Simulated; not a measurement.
# CH5NOSW (SMILES [CH3][W]([NH2])(=[O])=[S]): what the fields show

The calculation's input:

```
crystal:
  periodic: [false, false, false]
  atoms:
    - symbol: C
      position_ang: [-1.518722, -0.229600, 0.236007]
    - symbol: "N"
      position_ang: [1.725000, -0.317554, 0.516871]
    - symbol: O
      position_ang: [0.325802, -0.364411, -2.151184]
    - symbol: S
      position_ang: [0.256543, 2.506236, -0.687461]
    - symbol: W
      position_ang: [0.316056, 0.362550, -0.613415]
    - symbol: H
      position_ang: [-2.354823, 0.115327, -0.392839]
    - symbol: H
      position_ang: [-1.557095, -1.330087, 0.298928]
    - symbol: H
      position_ang: [-1.636702, 0.197561, 1.244563]
    - symbol: H
      position_ang: [2.192336, 0.223036, 1.242036]
    - symbol: H
      position_ang: [2.251616, -1.163056, 0.306494]
basis:
  gaussian:
    orbitals: def2-TZVPD
hamiltonian:
  xc: pbe0
output: {forces: true, orbitals: {seedname: orbitals}}
```

Command:

```sh
dft run input.yaml --threads 2 --pin off --max-ram 5220MiB --events-out events.jsonl --progress --plain --runs-dir runs
```

Geometry: PBE0-D4/def2-SVP; core potentials replace the inner electrons of W.

Level of theory: isolated molecule in a Gaussian basis; Kohn-Sham density functional theory, functional PBE0.

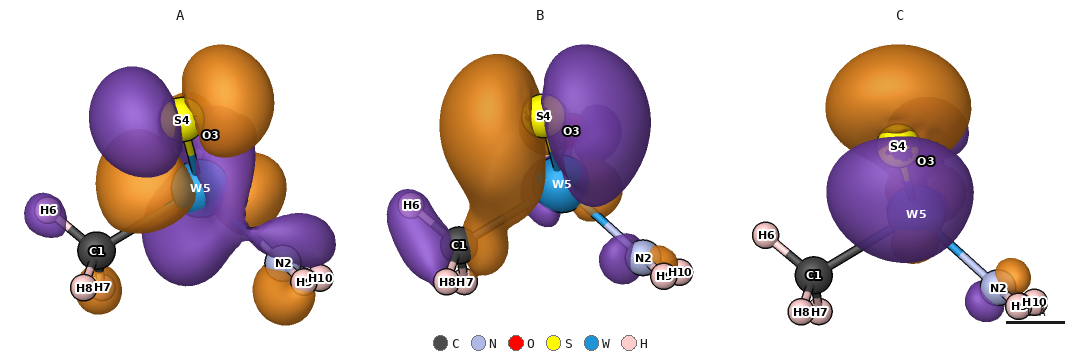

Figure 1. Three frontier orbitals at ±0.1 Å⁻³ᐟ² (orange and purple are the two phases), in no order.

Which picture is the HOMO−1, the HOMO and the LUMO?

Answer. B is the HOMO−1 (−7.91 eV). Its weight (Hirshfeld) is mainly on S4 (about 65 %) and W5 (about 20 %). C is the HOMO (−7.40 eV). Its weight (Hirshfeld) is mainly on S4 (about 70 %), O3 (about 15 %) and W5 (about 10 %); largely a lone pair of S4. A is the LUMO (−2.17 eV). It lies mainly on W5 (about 55 %), S4 (about 25 %) and N2 (about 5 %).

What is the HOMO–LUMO gap?

Answer. 5.23 eV between the orbital energies.

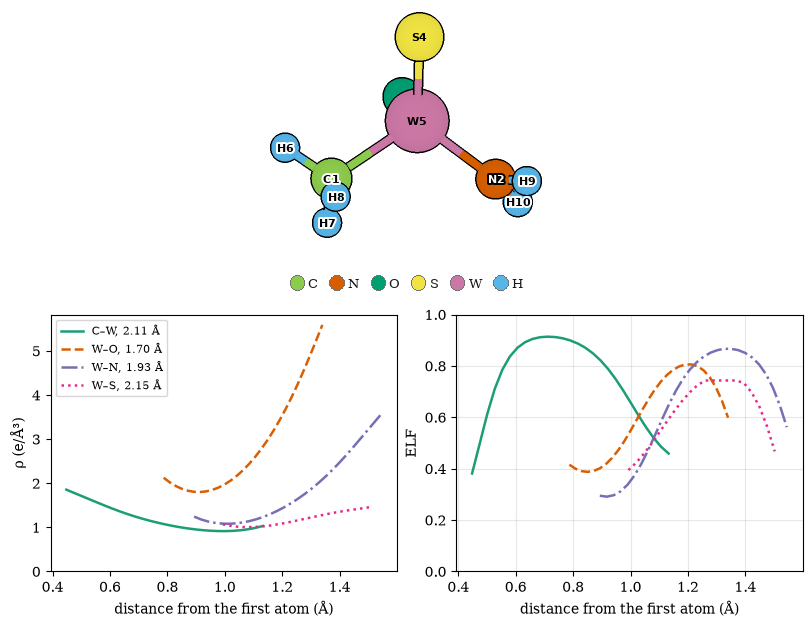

Figure 2. Electron density and ELF along straight lines between neighbouring atoms. The curves leave out the atomic cores. The structure is drawn too.

What can be read from the curves?

Answer. C–W (2.11 Å): the density is about 0.93 e/Å³ at the midpoint; the ELF peaks at about 0.90 in the valence shell of C, 0.7 Å from its nucleus, and is about 0.55 at the midpoint.
W–O (1.70 Å): ρ at the midpoint is about 1.9 e/Å³; the ELF peaks at about 0.80 in the valence shell of O, 0.5 Å from its nucleus, and drops to about 0.40 between the two atoms.
W–N (1.93 Å): the density is about 1.1 e/Å³ at the midpoint; the ELF peaks at about 0.85 in the valence shell of N, 0.6 Å from its nucleus, and is about 0.30 at the midpoint.
W–S (2.15 Å): ρ is about 1 e/Å³ halfway; the ELF peaks at about 0.75 in the valence shell of S, 0.9 Å from its nucleus, and is about 0.50 at the midpoint.

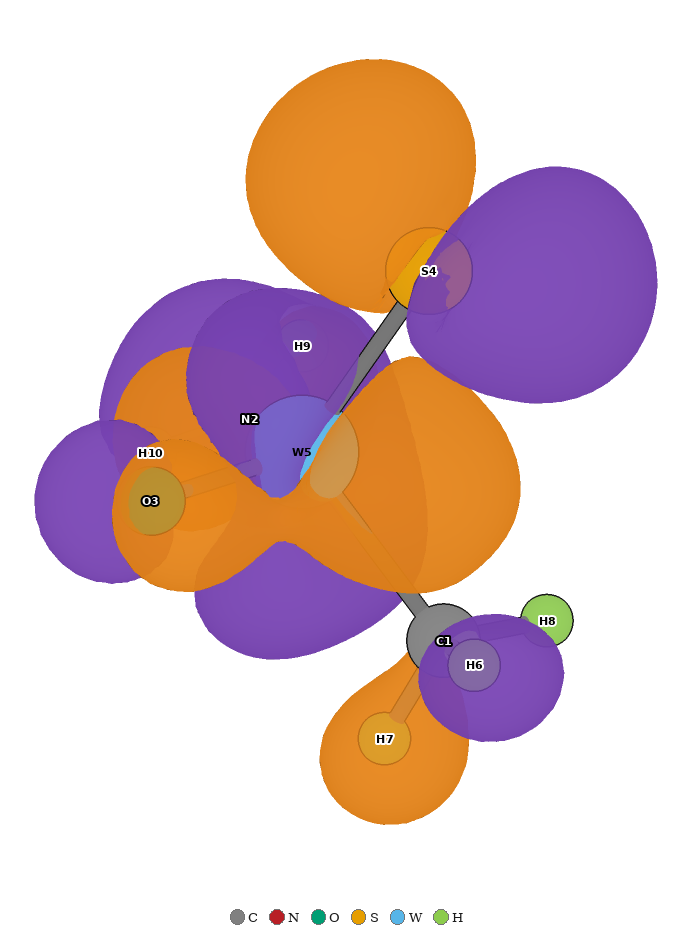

Figure 3. One frontier orbital at ±0.06 Å⁻³ᐟ² (orange and purple are the two phases), seen at an oblique angle.

Which orbital is it: HOMO or LUMO?

Answer. The LUMO, at −2.17 eV. By Hirshfeld shares it lies mainly on W5 (about 55 %), S4 (about 25 %) and N2 (about 5 %).

The run behind this (10 atoms in its input) took 13 s on 2 threads of Arm Neoverse V2. The host was shared, and the program was a development build.
